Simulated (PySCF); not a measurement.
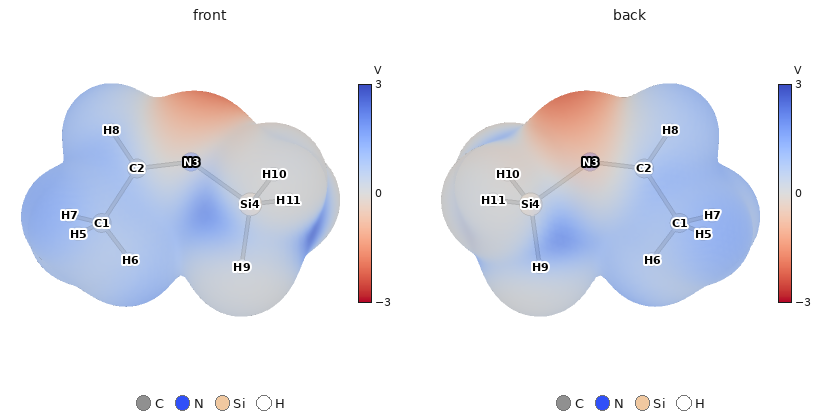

Figure 1: C2H7NSi (SMILES C/C=N\[SiH3]). The electrostatic potential painted on the density surface at 0.004 e/bohr³, seen from the front and from behind; the colour scale runs from red (negative) to blue (positive).

Geometry: GFN2-xTB.

All numbers below come from CAM-B3LYP/def2-SVPD, SCF density, gas phase in PySCF 2.14.0.

```
atom    x (Å)    y (Å)    z (Å)
   C  -1.5208  -0.4433   0.3611
   C  -0.8469   0.5704  -0.5043
   N   0.3767   0.7628  -0.6565
  Si   1.8418   0.0957  -0.0639
   H  -2.1632  -1.0745  -0.2514
   H  -0.7909  -1.0578   0.8798
   H  -2.1530   0.0651   1.0878
   H  -1.5321   1.2144  -1.0643
   H   1.7907  -1.0285   0.8854
   H   2.4832   1.2377   0.5824
   H   2.5200  -0.3392  -1.2821
```

Q: Which sites attract a positive test charge, and which a negative one?

A: A positive charge is drawn to the negative regions and a negative charge to the positive ones. The most negative region (about −1.8 V, or −42 kcal/mol for a unit charge) lies over N3, the most positive (about +2.0 V, or +46 kcal/mol for a unit charge) over Si4. N3 is a likely acceptor of a hydrogen bond.

Q: How polar is the molecule by this calculation?

A: Its dipole moment is 2.11 D.

Cost: the TDDFT CAM-B3LYP/def2-SVPD run behind this (11 atoms in its input) needed 14 s (wall time) on one thread of Arm Neoverse V1, with a peak memory of 0.57 GiB. The host was shared with other jobs, which can slow a run.
